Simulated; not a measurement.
CH$_{9}$AlOSi$_{2}$ (SMILES [SiH3][CH2][AlH][O][SiH3])

Input

```
crystal:
  periodic: [false, false, false]
  atoms:
    - symbol: C
      position_ang: [-1.010807, 0.241486, 1.665504]
    - symbol: Al
      position_ang: [-0.957292, -0.856632, 0.048767]
    - symbol: O
      position_ang: [0.169604, -0.504034, -1.185121]
    - symbol: Si
      position_ang: [-0.029179, -0.447685, 3.119309]
    - symbol: Si
      position_ang: [1.289919, -0.097253, -2.313919]
    - symbol: H
      position_ang: [-0.150135, 0.391626, 4.344837]
    - symbol: H
      position_ang: [-0.498353, -1.820466, 3.463531]
    - symbol: H
      position_ang: [1.417538, -0.543743, 2.773640]
    - symbol: H
      position_ang: [-2.059582, 0.335899, 1.982733]
    - symbol: H
      position_ang: [-0.638478, 1.250596, 1.444175]
    - symbol: H
      position_ang: [-1.927957, -2.086199, -0.187705]
    - symbol: H
      position_ang: [2.273991, -1.199632, -2.495181]
    - symbol: H
      position_ang: [2.034548, 1.128601, -1.909286]
    - symbol: H
      position_ang: [0.634825, 0.172464, -3.623607]
basis:
  gaussian:
    orbitals: def2-SVPD
hamiltonian:
  xc: {name: PBE0}
output: {forces: true, orbitals: {seedname: orbitals}}
```

Command:

```sh
dft run input.yaml --threads 2 --pin off --max-ram 4350MiB --events-out events.jsonl --progress --plain --runs-dir runs
```

Geometry: B3LYP/6-31G*.

The calculation used isolated molecule in a Gaussian basis; Kohn-Sham density functional theory, functional PBE0.

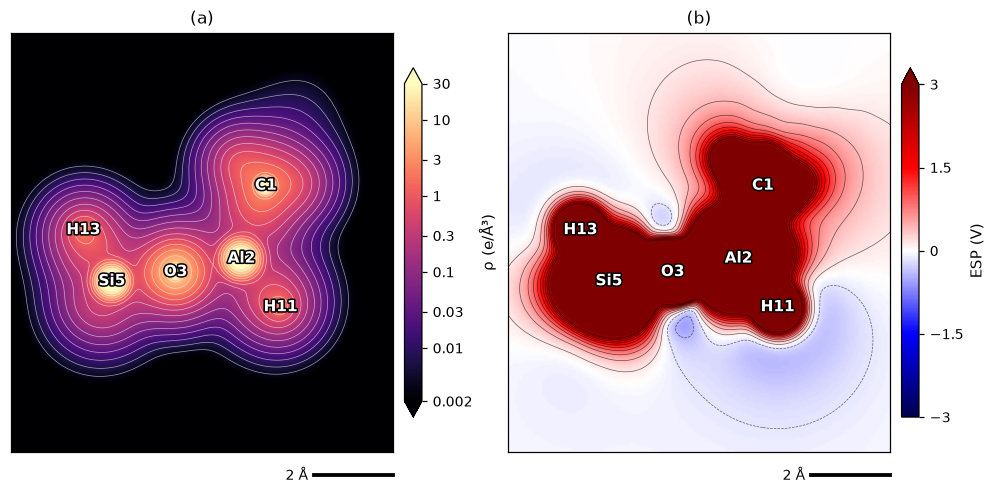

Figure 1. (a) total electron density; (b) electrostatic potential on the plane of atoms O3, Al2 and H11.

### What do the fields say about this system?

- The plane passes through C, Al, O, Si and H nuclei.
- Si–O (1.64 Å): the density is about 1.1 e/Å³ at the midpoint.
- Al–O (1.71 Å): ρ at the midpoint is about 0.79 e/Å³.
- C–Al (1.96 Å): the density is about 0.71 e/Å³ at the midpoint.
- Si–H (1.49 Å): the density is about 0.77 e/Å³ at the midpoint.
- Al–H (1.58 Å): ρ is about 0.54 e/Å³ halfway.
- In this plane, outside the dense part of the molecule, the potential is most negative (−0.6 V) near O3.

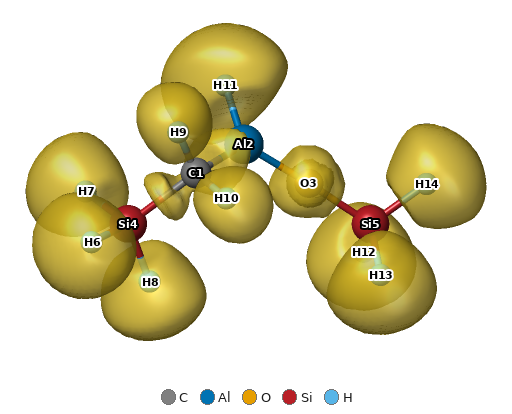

Figure 2. Isosurface of the electron localisation function at 0.8 (yellow), seen at a tilt. Core shells and regions of very low density are left out.

### Describe the localisation domains.

At this value the surface marks out nine regions around hydrogen nuclei, one region on C in which the atom's valence shell and bonds are merged and one region wrapped around O (its valence shell). Profiles from the grid: Si–O (1.64 Å): the ELF peaks at about 0.85 between the atoms: a polar covalent bond. Al–O (1.71 Å): the ELF peaks at about 0.85 in the valence shell of O, 0.6 Å from its nucleus, and is about 0.35 at the midpoint.

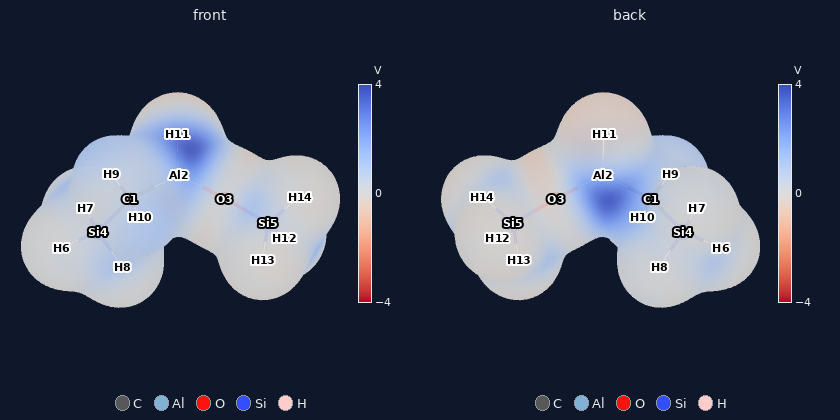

Figure 3. The electrostatic potential painted on the density surface at 0.002 e/bohr³, seen from the front and from behind; red is negative and blue positive.

### Which sites attract a positive test charge, and which a negative one?

A positive charge is drawn to the negative regions and a negative charge to the positive ones. The most negative region (about −0.4 V) lies over H11, the most positive (about +3.4 V) over Al2.

### What dipole moment does the calculation give?

Its dipole moment is 1.12 D.

Cost: the run behind this (14 atoms in its input) needed 17 s on 2 threads of Intel Xeon at 2.5 GHz (Skylake/Cascade Lake). The host was shared with other jobs. The program was a development build.
